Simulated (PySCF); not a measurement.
# ReH₆O₆−: ligand-field states

Aim: compute the ligand-field states of ReH₆O₆−.

Computed with PySCF 2.14.0 and routines of our own; the level stands in each step. Atoms count from 0.

## (1) The starting structure

13 atoms, charge -1, states of the metal's open shell are computed; geometry from: model geometry, bond lengths from ionic radii.

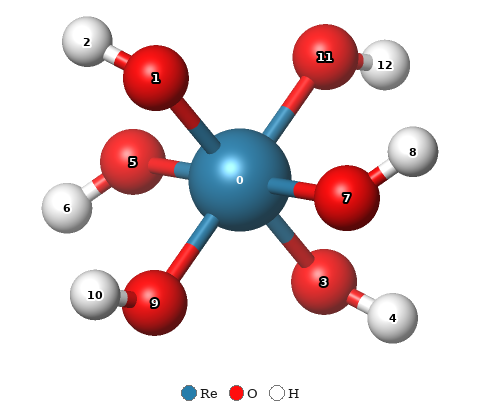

The starting geometry (rhenium blue, oxygen red, hydrogen white); sticks join atoms by distance alone.

## (2) Ligand-field states: state-averaged CASSCF

Job settings and geometry (Å):

```
{"job": {"kind": "lf", "basis": {"metal": "x2c-TZVPall", "ligand": "x2c-SVPall"}, "nevpt": true}, "charge": -1, "metal": "Re", "open_shell": "d2"}
Re     0.000000     0.000000     0.000000
O      0.000000     0.000000     1.910000
H      0.800000     0.000000     2.450000
O      0.000000     0.000000    -1.910000
H     -0.800000     0.000000    -2.450000
O      1.910000     0.000000     0.000000
H      2.450000     0.800000     0.000000
O     -1.910000     0.000000     0.000000
H     -2.450000    -0.800000     0.000000
O      0.000000     1.910000     0.000000
H      0.000000     2.450000     0.800000
O     -0.000000    -1.910000     0.000000
H     -0.000000    -2.450000    -0.800000
```

With the program's defaults for keys left out, this is: state-averaged CASSCF of the metal d shell, SC-NEVPT2 on the averaged canonical orbitals, state-interaction spin-orbit coupling.

The run is started by

```bash
> OMP_NUM_THREADS=1 python lf_run.py task.json out
```

One launch serves the whole session: the jobs run in the order shown.

Standard output:

```text
basis functions 195, electrons 130, active (2e, 5o)
stage 1: DIIS on the effective Fock matrix, level shift 0.30
cycle   1  E = -17140.4452216158  dE = -1.714e+04  max|g| = 1.548e+00
cycle   2  E = -17136.6159060622  dE =  3.829e+00  max|g| = 1.875e+00
cycle   3  E = -17140.2008513038  dE = -3.585e+00  max|g| = 1.326e+00
cycle   4  E = -17142.6750473128  dE = -2.474e+00  max|g| = 2.972e-01
cycle   5  E = -17142.8883992488  dE = -2.134e-01  max|g| = 9.158e-02
cycle   6  E = -17142.9095356342  dE = -2.114e-02  max|g| = 2.156e-02
cycle   7  E = -17142.9143340699  dE = -4.798e-03  max|g| = 1.171e-02
cycle   8  E = -17142.9157206666  dE = -1.387e-03  max|g| = 6.012e-03
cycle   9  E = -17142.9161653114  dE = -4.446e-04  max|g| = 2.986e-03
cycle  10  E = -17142.9162732755  dE = -1.080e-04  max|g| = 1.461e-03
cycle  11  E = -17142.9163059976  dE = -3.272e-05  max|g| = 7.189e-04
cycle  12  E = -17142.9163152919  dE = -9.294e-06  max|g| = 4.488e-04
cycle  13  E = -17142.9163180476  dE = -2.756e-06  max|g| = 2.098e-04
cycle  14  E = -17142.9163187052  dE = -6.575e-07  max|g| = 1.119e-04
cycle  15  E = -17142.9163188409  dE = -1.357e-07  max|g| = 5.731e-05
cycle  16  E = -17142.9163188719  dE = -3.097e-08  max|g| = 3.328e-05
cycle  17  E = -17142.9163188793  dE = -7.440e-09  max|g| = 1.945e-05
cycle  18  E = -17142.9163188809  dE = -1.619e-09  max|g| = 1.132e-05
cycle  19  E = -17142.9163188813  dE = -3.420e-10  max|g| = 6.517e-06
converged average energy = -17142.9163188813

 mult deg   label        CASSCF/cm-1   NEVPT2/cm-1
   3   1   3Ag                 0.0           0.0
   3   2   3Eg                51.8         110.7
   1   2   1Eg              8795.5        7455.5
   1   1   1Ag              8671.4        7511.2
   1   2   1Eg              9776.8        8063.2
   1   1   1Ag             21987.1       17882.2
   3   1   3Ag             44793.2       44554.9
   3   2   3Eg             45113.7       44887.3
   3   1   3Ag             52090.4       49073.2
   3   2   3Eg             53132.8       50087.6
   1   2   1Eg             53829.8       51733.4
   1   1   1Ag             53852.7       51843.1
   1   1   1Ag             56819.2       53543.4
   1   2   1Eg             57267.9       54005.9
   3   1   3Ag             91219.1       90381.0
   1   2   1Eg            101147.2       97033.4
   1   1   1Ag            111748.0      103580.0

spin-orbit levels / cm-1
      0.00  x2  3Eg 0.81 3Ag 0.12
    184.04  x2  3Eg 0.59 3Ag 0.34 1Eg 0.03
    231.29  x1  3Ag 0.67 3Eg 0.25 1Ag 0.06
   4199.15  x2  3Ag 0.50 3Eg 0.49
   4519.19  x1  3Eg 0.99
   4974.69  x1  3Eg 0.68 3Ag 0.24 1Ag 0.07
  10311.75  x2  1Eg 0.93 3Eg 0.05
  10464.63  x1  1Ag 0.92 3Ag 0.05
  11087.70  x2  1Eg 0.93 3Eg 0.04
  21372.15  x1  1Ag 0.91 3Eg 0.05
  46102.91  x1  3Eg 0.63 3Ag 0.37
  46574.28  x2  3Ag 0.68 3Eg 0.24 3Ag 0.05
  46730.04  x1  3Eg 0.96
  47596.45  x2  3Eg 0.67 3Ag 0.20 3Ag 0.07
  47649.65  x1  3Ag 0.57 3Eg 0.34 3Eg 0.04
  48209.17  x2  3Eg 0.90 3Eg 0.08
  50652.00  x1  3Ag 0.57 3Eg 0.38
  51536.46  x2  3Ag 0.48 3Eg 0.38 1Eg 0.06
  51903.28  x1  3Eg 0.86 1Ag 0.06 1Ag 0.04
  51982.56  x1  3Eg 0.50 1Ag 0.30 3Ag 0.18
  52159.72  x2  3Eg 0.42 1Eg 0.42 3Ag 0.14
  54521.10  x2  3Eg 0.69 3Ag 0.19 3Eg 0.07
  56409.24  x1  1Ag 0.62 3Ag 0.20 3Eg 0.14
  56674.06  x2  1Eg 0.54 3Eg 0.36 3Ag 0.05
  57190.36  x1  1Ag 0.88 3Eg 0.05 3Ag 0.04
  57644.11  x2  1Eg 0.89 3Eg 0.05
  93861.93  x1  3Ag 0.98
  93883.18  x2  3Ag 0.99
 100435.97  x2  1Eg 0.99
 107041.73  x1  1Ag 0.99
```

Wall time 30 s (1 thread of Arm Neoverse V1, shared host); peak memory 0.59 GiB.

Warnings kept with the result: strongly covalent, metal-shell active space is small for this complex; spin Hamiltonian not valid, low-lying orbital states.

From this job:

| quantity | value |
| --- | --- |
| spin-orbit constant ζ | 3128 cm⁻¹ |

Powder susceptibility:

| T (K) | χT (cm³ K/mol) | μ(eff) |
| --- | --- | --- |
| 2 | 0.024 | 0.44 |
| 5 | 0.027 | 0.46 |
| 10 | 0.030 | 0.49 |
| 20 | 0.038 | 0.55 |
| 30 | 0.046 | 0.60 |
| 50 | 0.061 | 0.70 |
| 75 | 0.079 | 0.79 |
| 100 | 0.095 | 0.87 |
| 150 | 0.120 | 0.98 |
| 200 | 0.138 | 1.05 |
| 250 | 0.153 | 1.11 |
| 300 | 0.165 | 1.15 |

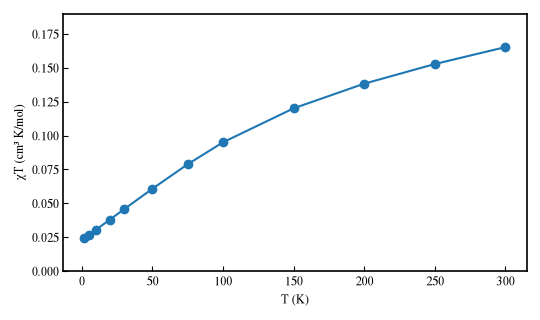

χT against temperature.

## (3) Ligand-field states: state-averaged CASSCF (axial bond length × 0.9)

Job settings and geometry (Å):

```
{"job": {"kind": "lf", "basis": {"metal": "x2c-TZVPall", "ligand": "x2c-SVPall"}, "nevpt": true, "reuse": true}, "charge": -1, "metal": "Re", "open_shell": "d2"}
Re     0.000000     0.000000     0.000000
O      0.000000     0.000000     1.719000
H      0.800000     0.000000     2.259000
O      0.000000     0.000000    -1.719000
H     -0.800000     0.000000    -2.259000
O      1.910000     0.000000     0.000000
H      2.450000     0.800000     0.000000
O     -1.910000     0.000000     0.000000
H     -2.450000    -0.800000     0.000000
O      0.000000     1.910000     0.000000
H      0.000000     2.450000     0.800000
O     -0.000000    -1.910000     0.000000
H     -0.000000    -2.450000    -0.800000
```

Method: state-averaged CASSCF of the metal d shell, SC-NEVPT2 on the averaged canonical orbitals, state-interaction spin-orbit coupling.

Standard output:

```text
basis functions 195, electrons 130, active (2e, 5o)
start from the orbitals of the previous structure
stage 1: DIIS on the effective Fock matrix, level shift 0.30
cycle   1  E = -17136.5487855765  dE = -1.714e+04  max|g| = 2.455e+01
cycle   2  E = -17142.5068698403  dE = -5.958e+00  max|g| = 4.439e-01
cycle   3  E = -17142.7353091112  dE = -2.284e-01  max|g| = 1.889e-01
cycle   4  E = -17142.8199080346  dE = -8.460e-02  max|g| = 4.242e-02
cycle   5  E = -17142.8235032129  dE = -3.595e-03  max|g| = 1.815e-02
cycle   6  E = -17142.8247831986  dE = -1.280e-03  max|g| = 8.151e-03
cycle   7  E = -17142.8252879629  dE = -5.048e-04  max|g| = 5.828e-03
cycle   8  E = -17142.8255841470  dE = -2.962e-04  max|g| = 4.906e-03
cycle   9  E = -17142.8258449004  dE = -2.608e-04  max|g| = 5.595e-03
cycle  10  E = -17142.8260824769  dE = -2.376e-04  max|g| = 6.357e-03
...
cycle  36  E = -17142.8433680789  dE = -2.386e-03  max|g| = 9.549e-03
cycle  37  E = -17142.8441761675  dE = -8.081e-04  max|g| = 8.003e-03
cycle  38  E = -17142.8447020078  dE = -5.258e-04  max|g| = 5.999e-03
cycle  39  E = -17142.8451717564  dE = -4.697e-04  max|g| = 4.637e-03
cycle  40  E = -17142.8452551425  dE = -8.339e-05  max|g| = 1.456e-03
cycle  41  E = -17142.8452640659  dE = -8.923e-06  max|g| = 4.966e-04
cycle  42  E = -17142.8452651578  dE = -1.092e-06  max|g| = 2.892e-04
cycle  43  E = -17142.8452654315  dE = -2.738e-07  max|g| = 1.198e-04
cycle  44  E = -17142.8452654637  dE = -3.217e-08  max|g| = 5.832e-05
cycle  45  E = -17142.8452654679  dE = -4.238e-09  max|g| = 1.733e-05
cycle  46  E = -17142.8452654687  dE = -7.312e-10  max|g| = 5.579e-06
converged average energy = -17142.8452654687

 mult deg   label        CASSCF/cm-1   NEVPT2/cm-1
   1   1   1Ag                 0.0           0.0
   3   1   3Ag           -132521.7        3761.0
   3   1   3Ag           -128217.5        8986.2
   1   1   1Ag           -124210.3        9993.5
   1   1   1Ag           -124519.9       10783.3
   3   1   3Ag           -124802.5       11637.1
   1   1   1Ag           -120425.8       15860.8
   1   1   1Ag           -117497.9       16507.9
   1   1   1Ag           -116815.0       18412.8
   1   1   1Ag           -105084.6       27810.3
   3   1   3Ag            -92113.2       29708.6
   1   1   1Ag            -91606.9       30107.9
   1   1   1Ag            -87525.0       32297.9
   3   1   3Ag            -88392.6       32416.2
   1   1   1Ag            -82653.4       37660.8
   3   1   3Ag            -83441.2       41052.4
   3   1   3Ag            -86781.3       47998.0
   3   1   3Ag            -84074.6       48182.3
   3   1   3Ag            -82708.9       52252.8
   1   1   1Ag            -80188.6       53486.3
   1   1   1Ag            -79561.6       54750.0
   1   1   1Ag            -76060.1       59839.1
   3   1   3Ag            -42850.0       72757.6
   1   1   1Ag            -41757.1       73010.4
   1   1   1Ag            -32079.1       99249.0

spin-orbit levels / cm-1
      0.00  x1  1Ag 1.00
   2374.03  x1  3Ag 0.90
   2817.62  x1  3Ag 0.89 3Ag 0.08
   3035.95  x1  3Ag 0.94 3Ag 0.04
   6471.91  x1  3Ag 0.54 1Ag 0.30 3Ag 0.14
   7017.50  x1  3Ag 0.57 1Ag 0.23 3Ag 0.18
   9044.71  x1  3Ag 0.89 3Ag 0.09
  10867.50  x1  3Ag 0.38 1Ag 0.24 1Ag 0.24
  11308.50  x1  3Ag 0.33 1Ag 0.32 1Ag 0.27
  11526.68  x1  3Ag 0.80 1Ag 0.07 3Ag 0.05
  11930.82  x1  3Ag 0.80 1Ag 0.08 3Ag 0.05
  12681.44  x1  3Ag 0.74 1Ag 0.21 3Ag 0.03
  16079.48  x1  1Ag 0.90 3Ag 0.08
  16971.29  x1  1Ag 0.92 3Ag 0.04
  18661.15  x1  1Ag 0.97
  28433.93  x1  1Ag 0.93
  28731.70  x1  3Ag 0.84 1Ag 0.10 3Ag 0.04
  28782.13  x1  3Ag 0.84 3Ag 0.08 1Ag 0.04
  28796.96  x1  3Ag 0.85 3Ag 0.13
  29137.83  x1  1Ag 0.82 3Ag 0.16
  32411.15  x1  3Ag 0.74 3Ag 0.09 1Ag 0.09
  32604.62  x1  1Ag 0.66 3Ag 0.16 3Ag 0.12
  32719.79  x1  3Ag 0.84 3Ag 0.12
  32773.65  x1  3Ag 0.74 1Ag 0.12 1Ag 0.09
  38274.35  x1  1Ag 0.88 3Ag 0.07 3Ag 0.04
  41235.82  x1  3Ag 0.95
  41270.68  x1  3Ag 0.95
  41396.21  x1  3Ag 0.94
  46873.46  x1  3Ag 0.50 3Ag 0.49
  46911.06  x1  3Ag 0.51 3Ag 0.47
```

It took 38 s on 1 thread of Arm Neoverse V1, shared host; peak memory 0.58 GiB.

Warnings kept with the result: an active orbital is not mainly the metal shell.

An active orbital is only 15 % metal, under the run's own bar for a metal shell, so levels, ζ, ground spin and magnetism of this run may not be those of the metal's shell and are not read here.

## (4) Ligand-field states: state-averaged CASSCF (axial bond length × 0.95)

Settings changed since step 3:

```diff
@@ -2,6 +2,6 @@
 Re     0.000000     0.000000     0.000000
-O      0.000000     0.000000     1.719000
-H      0.800000     0.000000     2.259000
-O      0.000000     0.000000    -1.719000
-H     -0.800000     0.000000    -2.259000
+O      0.000000     0.000000     1.814500
+H      0.800000     0.000000     2.354500
+O      0.000000     0.000000    -1.814500
+H     -0.800000     0.000000    -2.354500
 O      1.910000     0.000000     0.000000
```

With the program's defaults for keys left out, this is: state-averaged CASSCF of the metal d shell, SC-NEVPT2 on the averaged canonical orbitals, state-interaction spin-orbit coupling.

Standard output:

```text
basis functions 195, electrons 130, active (2e, 5o)
start from the orbitals of the previous structure
stage 1: DIIS on the effective Fock matrix, level shift 0.30
cycle   1  E = -17140.2259424612  dE = -1.714e+04  max|g| = 1.819e+01
cycle   2  E = -17141.7445876629  dE = -1.519e+00  max|g| = 2.972e-01
cycle   3  E = -17142.7362980342  dE = -9.917e-01  max|g| = 3.447e-01
cycle   4  E = -17141.6942491521  dE =  1.042e+00  max|g| = 8.739e-02
cycle   5  E = -17141.9154868000  dE = -2.212e-01  max|g| = 2.176e-01
cycle   6  E = -17142.1868023783  dE = -2.713e-01  max|g| = 2.351e-01
cycle   7  E = -17142.3221822971  dE = -1.354e-01  max|g| = 3.683e-01
cycle   8  E = -17142.5813764272  dE = -2.592e-01  max|g| = 5.799e-01
cycle   9  E = -17142.7776421390  dE = -1.963e-01  max|g| = 3.357e-01
cycle  10  E = -17142.8410935152  dE = -6.345e-02  max|g| = 1.677e-01
cycle  11  E = -17142.8643483793  dE = -2.325e-02  max|g| = 6.699e-02
cycle  12  E = -17142.8781769128  dE = -1.383e-02  max|g| = 3.698e-02
cycle  13  E = -17142.8827076090  dE = -4.531e-03  max|g| = 2.378e-02
cycle  14  E = -17142.8846224270  dE = -1.915e-03  max|g| = 2.009e-02
cycle  15  E = -17142.8856627306  dE = -1.040e-03  max|g| = 1.040e-02
stage 2: quasi-Newton rotations from the point of smallest gradient
cycle  17  E = -17142.8860479277  dE = -3.852e-04  max|g| = 4.548e-03
cycle  18  E = -17142.8862418740  dE = -1.939e-04  max|g| = 2.211e-03
cycle  19  E = -17142.8862652961  dE = -2.342e-05  max|g| = 1.086e-03
cycle  20  E = -17142.8862751626  dE = -9.866e-06  max|g| = 1.032e-03
cycle  21  E = -17142.8862841767  dE = -9.014e-06  max|g| = 9.586e-04
cycle  22  E = -17142.8863097497  dE = -2.557e-05  max|g| = 1.691e-03
cycle  23  E = -17142.8863304235  dE = -2.067e-05  max|g| = 1.763e-03
cycle  24  E = -17142.8863474624  dE = -1.704e-05  max|g| = 9.750e-04
cycle  25  E = -17142.8863515929  dE = -4.130e-06  max|g| = 2.387e-04
cycle  26  E = -17142.8863520049  dE = -4.120e-07  max|g| = 1.148e-04
cycle  27  E = -17142.8863521004  dE = -9.546e-08  max|g| = 8.785e-05
cycle  28  E = -17142.8863521602  dE = -5.981e-08  max|g| = 5.548e-05
cycle  29  E = -17142.8863522008  dE = -4.063e-08  max|g| = 2.528e-05
cycle  30  E = -17142.8863522147  dE = -1.395e-08  max|g| = 1.707e-05
cycle  31  E = -17142.8863522167  dE = -2.001e-09  max|g| = 8.066e-06
converged average energy = -17142.8863522167

 mult deg   label        CASSCF/cm-1   NEVPT2/cm-1
   3   1   3Ag                 0.0           0.0
   3   1   3Ag              1944.4        2322.0
   3   1   3Ag              3469.8        3432.7
   1   1   1Ag              9118.7        7405.5
   1   1   1Ag              8613.2        7428.5
   1   1   1Ag             10505.6        9658.0
   1   1   1Ag             12146.4       10794.6
   1   1   1Ag             12754.1       10848.6
   1   1   1Ag             24015.1       20003.1
   3   1   3Ag             45880.6       45039.4
   3   1   3Ag             47699.3       47436.7
   3   1   3Ag             52483.0       48287.3
   3   1   3Ag             51102.1       48306.0
   1   1   1Ag             53939.5       51520.3
   3   1   3Ag             59170.7       52688.1
   1   1   1Ag             55205.6       52707.6
   1   1   1Ag             55690.1       53516.6
   1   1   1Ag             61231.1       54986.6
   3   1   3Ag             61508.6       55058.6
   1   1   1Ag             63139.9       56319.2
   1   1   1Ag             65422.3       58454.0
   3   1   3Ag             98567.0       93317.5
   1   1   1Ag            102585.1       97166.0
   1   1   1Ag            108944.1       99973.8
   1   1   1Ag            120884.5      105524.3

spin-orbit levels / cm-1
      0.00  x1  3Ag 0.80 3Ag 0.10 3Ag 0.04
    339.95  x1  3Ag 0.72 3Ag 0.23 1Ag 0.03
    551.36  x1  3Ag 0.78 3Ag 0.16 1Ag 0.04
   1868.95  x1  3Ag 0.51 3Ag 0.36 1Ag 0.09
   2033.40  x1  3Ag 0.55 3Ag 0.34 1Ag 0.09
   4887.69  x1  3Ag 0.72 3Ag 0.25
   5712.80  x1  3Ag 0.76 3Ag 0.19
   6351.96  x1  3Ag 0.52 3Ag 0.34 3Ag 0.08
   6398.49  x1  3Ag 0.59 3Ag 0.34 3Ag 0.04
   9776.28  x1  1Ag 0.88 3Ag 0.07 3Ag 0.03
   9904.94  x1  1Ag 0.88 3Ag 0.05 3Ag 0.05
  11778.97  x1  1Ag 0.93 3Ag 0.05
  12856.67  x1  1Ag 0.95
  13048.06  x1  1Ag 0.95 3Ag 0.04
  22691.53  x1  1Ag 0.92 3Ag 0.03
  46404.59  x1  3Ag 0.83 3Ag 0.09 3Ag 0.04
  46502.36  x1  3Ag 0.84 3Ag 0.09 3Ag 0.04
  46597.65  x1  3Ag 0.88 3Ag 0.04 3Ag 0.03
  48502.65  x1  3Ag 0.65 3Ag 0.32
  48587.08  x1  3Ag 0.54 3Ag 0.42
  49356.67  x1  3Ag 0.65 3Ag 0.12 3Ag 0.07
  49651.47  x1  3Ag 0.52 3Ag 0.32 3Ag 0.05
  49952.04  x1  3Ag 0.85 3Ag 0.04
  50007.89  x1  3Ag 0.71 3Ag 0.15 3Ag 0.04
  50374.52  x1  3Ag 0.39 3Ag 0.38 1Ag 0.05
  50442.73  x1  3Ag 0.54 3Ag 0.14 1Ag 0.13
  51877.10  x1  3Ag 0.41 3Ag 0.29 3Ag 0.11
  53742.19  x1  3Ag 0.72 1Ag 0.09 1Ag 0.07
  54350.13  x1  3Ag 0.55 1Ag 0.16 1Ag 0.05
  54537.93  x1  1Ag 0.37 3Ag 0.19 3Ag 0.15
```

Run time: 29 s. Hardware: 1 thread of Arm Neoverse V1, shared host; peak memory 0.58 GiB.

Warnings kept with the result: an active orbital is not mainly the metal shell.

An active orbital is only 61 % metal, under the run's own bar for a metal shell, so levels, ζ, ground spin and magnetism of this run may not be those of the metal's shell and are not read here.

## (5) Ligand-field states: state-averaged CASSCF (axial bond length × 1.05)

Settings changed since step 4:

```diff
@@ -2,6 +2,6 @@
 Re     0.000000     0.000000     0.000000
-O      0.000000     0.000000     1.814500
-H      0.800000     0.000000     2.354500
-O      0.000000     0.000000    -1.814500
-H     -0.800000     0.000000    -2.354500
+O      0.000000     0.000000     2.005500
+H      0.800000     0.000000     2.545500
+O      0.000000     0.000000    -2.005500
+H     -0.800000     0.000000    -2.545500
 O      1.910000     0.000000     0.000000
```

Level: state-averaged CASSCF of the metal d shell, SC-NEVPT2 on the averaged canonical orbitals, state-interaction spin-orbit coupling.

Standard output:

```text
basis functions 195, electrons 130, active (2e, 5o)
start from the orbitals of the previous structure
stage 1: DIIS on the effective Fock matrix, level shift 0.30
cycle   1  E = -17138.5715032137  dE = -1.714e+04  max|g| = 3.543e+01
cycle   2  E = -17142.7744981710  dE = -4.203e+00  max|g| = 3.954e-01
cycle   3  E = -17142.9071602391  dE = -1.327e-01  max|g| = 9.447e-02
cycle   4  E = -17142.9169737690  dE = -9.814e-03  max|g| = 7.231e-02
cycle   5  E = -17142.9237479396  dE = -6.774e-03  max|g| = 2.005e-02
cycle   6  E = -17142.9250742333  dE = -1.326e-03  max|g| = 9.068e-03
cycle   7  E = -17142.9254573187  dE = -3.831e-04  max|g| = 7.381e-03
cycle   8  E = -17142.9256702922  dE = -2.130e-04  max|g| = 5.659e-03
cycle   9  E = -17142.9257727079  dE = -1.024e-04  max|g| = 4.398e-03
cycle  10  E = -17142.9258373940  dE = -6.469e-05  max|g| = 3.238e-03
cycle  11  E = -17142.9258767636  dE = -3.937e-05  max|g| = 2.106e-03
cycle  12  E = -17142.9258925299  dE = -1.577e-05  max|g| = 1.351e-03
cycle  13  E = -17142.9258990598  dE = -6.530e-06  max|g| = 8.317e-04
cycle  14  E = -17142.9259016511  dE = -2.591e-06  max|g| = 4.852e-04
cycle  15  E = -17142.9259025456  dE = -8.945e-07  max|g| = 2.799e-04
cycle  16  E = -17142.9259028525  dE = -3.070e-07  max|g| = 1.578e-04
cycle  17  E = -17142.9259029499  dE = -9.737e-08  max|g| = 8.764e-05
cycle  18  E = -17142.9259029807  dE = -3.076e-08  max|g| = 4.757e-05
cycle  19  E = -17142.9259029899  dE = -9.222e-09  max|g| = 2.545e-05
cycle  20  E = -17142.9259029926  dE = -2.681e-09  max|g| = 1.346e-05
cycle  21  E = -17142.9259029934  dE = -7.785e-10  max|g| = 6.963e-06
converged average energy = -17142.9259029934

 mult deg   label        CASSCF/cm-1   NEVPT2/cm-1
   3   1   3Ag                 0.0           0.0
   3   1   3Ag              1027.2         791.8
   3   1   3Ag              2562.9        2751.8
   1   1   1Ag              9227.8        7335.7
   1   1   1Ag              8806.2        7465.7
   1   1   1Ag             10055.0        8527.1
   1   1   1Ag             11508.6       10332.8
   1   1   1Ag             12309.9       10614.3
   1   1   1Ag             23608.0       19602.1
   3   1   3Ag             40094.0       40686.4
   3   1   3Ag             41966.4       41404.4
   3   1   3Ag             43156.6       43179.7
   1   1   1Ag             48500.3       47381.1
   1   1   1Ag             49717.4       47447.7
   3   1   3Ag             49736.0       47584.8
   1   1   1Ag             50659.7       48977.5
   3   1   3Ag             51783.9       49653.5
   1   1   1Ag             55793.4       53276.8
   3   1   3Ag             56389.8       53429.3
   1   1   1Ag             58063.6       55333.5
   1   1   1Ag             60690.6       57504.1
   3   1   3Ag             86499.2       86657.0
   1   1   1Ag             93406.3       89647.7
   1   1   1Ag             95782.0       92989.6
   1   1   1Ag            111729.0      104702.5

spin-orbit levels / cm-1
      0.00  x1  3Ag 0.65 3Ag 0.28 1Ag 0.04
    209.00  x1  3Ag 0.56 3Ag 0.38 1Ag 0.03
    699.92  x1  3Ag 0.71 3Ag 0.21 1Ag 0.04
   1127.72  x1  3Ag 0.53 3Ag 0.31 3Ag 0.06
   1284.44  x1  3Ag 0.52 3Ag 0.32 3Ag 0.06
   4366.05  x1  3Ag 0.58 3Ag 0.41
   5629.40  x1  3Ag 0.70 3Ag 0.21 3Ag 0.06
   5932.97  x1  3Ag 0.67 3Ag 0.27 3Ag 0.04
   6143.14  x1  3Ag 0.54 3Ag 0.23 3Ag 0.16
  10097.47  x1  1Ag 0.49 1Ag 0.40 3Ag 0.07
  10260.92  x1  1Ag 0.50 1Ag 0.40 3Ag 0.04
  11156.97  x1  1Ag 0.91 3Ag 0.05
  12790.08  x1  1Ag 0.94
  13236.79  x1  1Ag 0.95
  22725.83  x1  1Ag 0.91 3Ag 0.03
  42204.09  x1  3Ag 0.66 3Ag 0.30 3Ag 0.03
  42297.64  x1  3Ag 0.63 3Ag 0.34
  42714.49  x1  3Ag 0.86 3Ag 0.09
  43499.48  x1  3Ag 0.87 3Ag 0.07
  43978.44  x1  3Ag 0.49 3Ag 0.33 3Ag 0.14
  44504.04  x1  3Ag 0.60 3Ag 0.30 1Ag 0.06
  45350.23  x1  3Ag 0.80 1Ag 0.08 3Ag 0.05
  45584.61  x1  3Ag 0.78 1Ag 0.11 3Ag 0.07
  46344.31  x1  3Ag 0.54 3Ag 0.16 3Ag 0.15
  48916.60  x1  3Ag 0.45 1Ag 0.41 3Ag 0.09
  49307.59  x1  3Ag 0.71 1Ag 0.10 1Ag 0.08
  50290.91  x1  3Ag 0.29 1Ag 0.28 3Ag 0.25
  50445.50  x1  3Ag 0.60 1Ag 0.14 3Ag 0.09
  51400.89  x1  3Ag 0.46 1Ag 0.21 3Ag 0.16
  52049.67  x1  3Ag 0.70 1Ag 0.12 3Ag 0.09
```

Wall time 23 s (1 thread of Arm Neoverse V1, shared host); peak memory 0.58 GiB.

Warnings kept with the result: strongly covalent, metal-shell active space is small for this complex; spin Hamiltonian not valid, low-lying orbital states.

Key values:

| quantity | value |
| --- | --- |
| spin-orbit constant ζ | 3139 cm⁻¹ |

Powder susceptibility:

| T (K) | χT (cm³ K/mol) | μ(eff) |
| --- | --- | --- |
| 2 | 0.002 | 0.12 |
| 20 | 0.016 | 0.36 |
| 100 | 0.079 | 0.79 |
| 300 | 0.179 | 1.20 |

[end of part 1 of 2]
